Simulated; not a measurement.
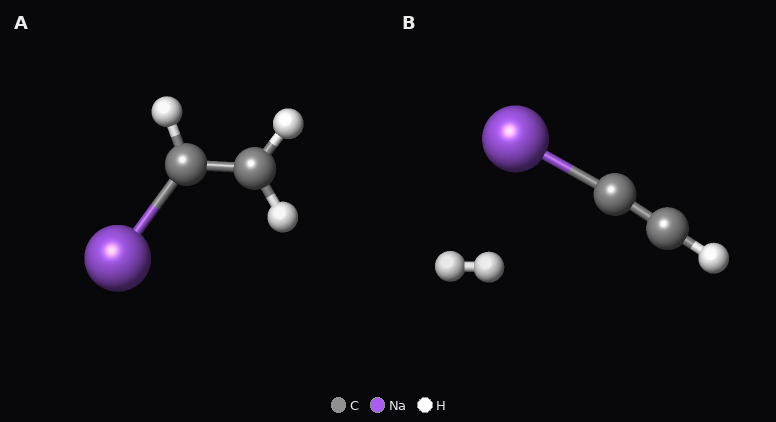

2 stationary structures of one formula. Geometries: PBE0-D4/def2-TZVP. Electronic energies: ωB97M-V/def2-TZVPP, without zero-point energy. No frequency run is at hand to confirm each as a minimum.

Rank them by energy, lowest first.

Answer. A is lowest (Cs); B lies 102.0 kJ/mol above it (Cs).

Of two timed runs behind this (wB97M-V/def2-TZVPP; inputs of 6 atoms), the shorter took 4.7 s of wall time and the longer 5.5 s, on 2 threads of Arm Neoverse V2. The hosts were shared, and the program was a development build.
